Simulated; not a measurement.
## P: single-point calculation

P (3 atoms in the cell), set up with DFT, PBE, plane waves, PAW.

The structure was made by a generator, so it may or may not be a known phase.

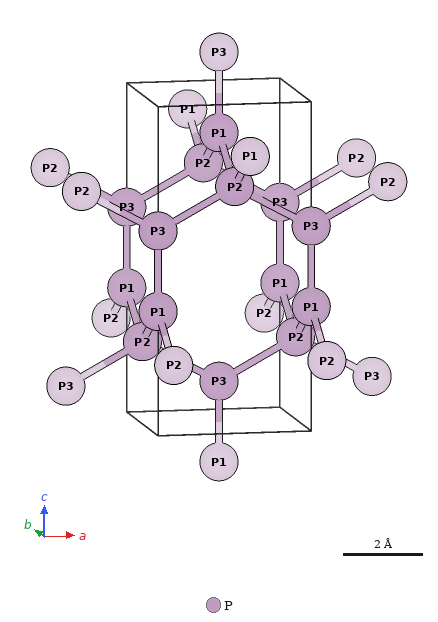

*The structure (ball-and-stick view of the cell 2 times as large as that of the calculation, set on its symmetry axes, seen slightly off an axis; neighbours outside the cell are drawn fainter; atoms are numbered from 1 in the order of the input).*

Near neighbours in the crystal (not all of them lie inside the picture): P has 3 P at 2.08 to 2.27 Å; P has 4 P at 2.27 Å.

**Input file**
```yaml
crystal:
  lattice:
    - [-1.9898685234, 1.9898685234, 4.2414656414]
    - [1.9898685234, -1.9898685234, 4.2414656414]
    - [1.9898685234, 1.9898685234, -4.2414656414]
  atoms:
    - { symbol: P, position: [0.3776748186, 0.3776748186, 0.0] }
    - { symbol: P, position: [0.75, 0.25, 0.5] }
    - { symbol: P, position: [0.6223251814, 0.6223251814, 0.0] }
basis:
  ecutwfc: 420
kpoints:
  mp_grid: { grid: [16, 16, 16] }
hamiltonian:
  xc: pbe
scf:
  occupations: { method: gaussian, width: 0.1 }
  NELM: 0.3
  max_iter: 60
output:
  forces: true
  eigenvalues: true
  stress: true
```

Run on 1 thread of Arm Neoverse V1, 24 GiB of memory available, shared host.

Command:
```bash
dft run input.yaml --threads 1 --pin off --max-ram 2560MiB --backend cpu --events-out ev --progress --plain --runs-dir out
```

**Output**
```
Error: YAML parse error: error: line 18 column 3: unknown field `NELM`, expected one of max_iter, algorithm, n_extra_bands, self_checks, convergence, lower_state_search, omitted_lower_state_checks, lower_solution_reach, mixing, occupations, eigensolver, initial_density, exx
  --> <input>:18:3
   |
16 | scf:
17 |   occupations: { method: gaussian, width: 0.1 }
18 |   NELM: 0.3
   |   ^ unknown field `NELM`, expected one of max_iter, algorithm, n_extra_bands, self_checks, convergence, lower_state_search, omitted_lower_state_checks, lower_solution_reach, mixing, occupations, eigensolver, initial_density, exx
19 |   max_iter: 60
20 | output:
   |
```

**What the run reported**

```csv
quantity,value
outcome,refused by the program
space group (tolerance 0.01 Å),I-4m2 (119)
```

**Diagnosis**

A setting was made wrong on purpose: a keyword of another program (`scf.NELM`). The program refused the input: “YAML parse error: error: line 18 column 3: unknown field `NELM`, expected one of max_iter, algorithm, n_extra_bands, self_checks, convergence, lower_state_search, omitted_lower_state_checks, lower_solution_reach, mixing, occupations, eigensolver, initial_density, exx --> <input>:18:3 | 16 | scf: 17 | occupations: { …”

The run behind this (3 atoms in its input) lasted 0.02 s of wall time on one thread of Arm Neoverse V1. The machine was shared with other jobs. The program was a development build.
